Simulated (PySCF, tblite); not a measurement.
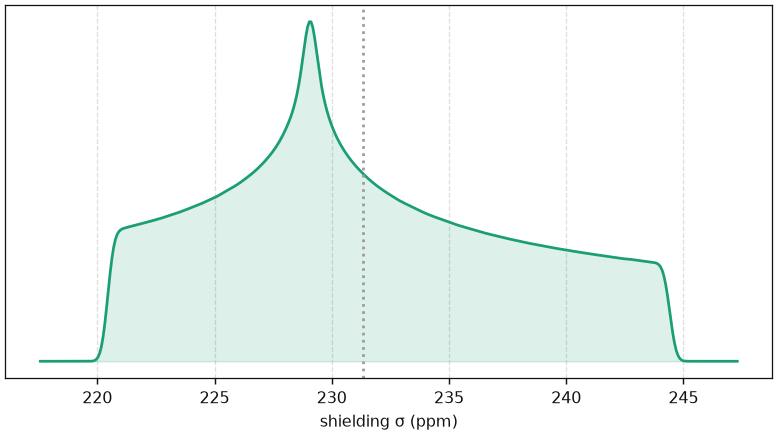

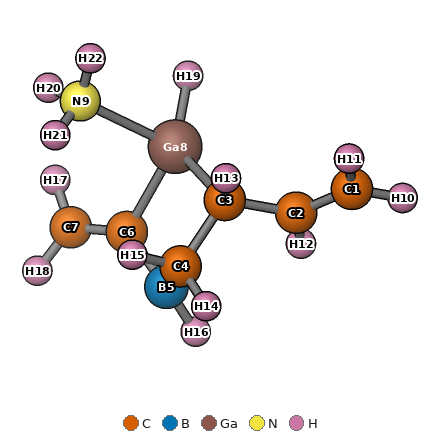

Static powder pattern (¹⁵N) from GIAO shielding tensors of C₆H₁₃BGaN, SMILES C=C[C@@H]1CB[C](=C)[Ga@H-]1[NH3+], singlet, PBE0/pcSseg-1 with PySCF, at a GFN2-xTB geometry (a minimum by its frequencies); absolute shielding, one fixed geometry of the isolated molecule without any motion, no dipolar terms. The dotted line is the isotropic value; skew is 3(σiso − σ22)/span.

Q: The pattern belongs to N9. Give the principal values, span and skew.

A: N9: σ11, σ22, σ33 = 220, 229, 244 ppm, isotropic 231, span 24 ppm, skew 0.28.

Note: the tight-binding geometry is rougher than a DFT one and adds to the error; relativity, spin-orbit coupling included, is left out, which matters for Ga nuclei and their neighbours; one conformer of a flexible molecule.

Wall times with 22 atoms in the input: PBE0/pcSseg-1 NMR shielding in PySCF, 1.8 min, on one thread of Arm Neoverse V1. Time covers all that its run computed. The hosts were shared, so the times are rough.
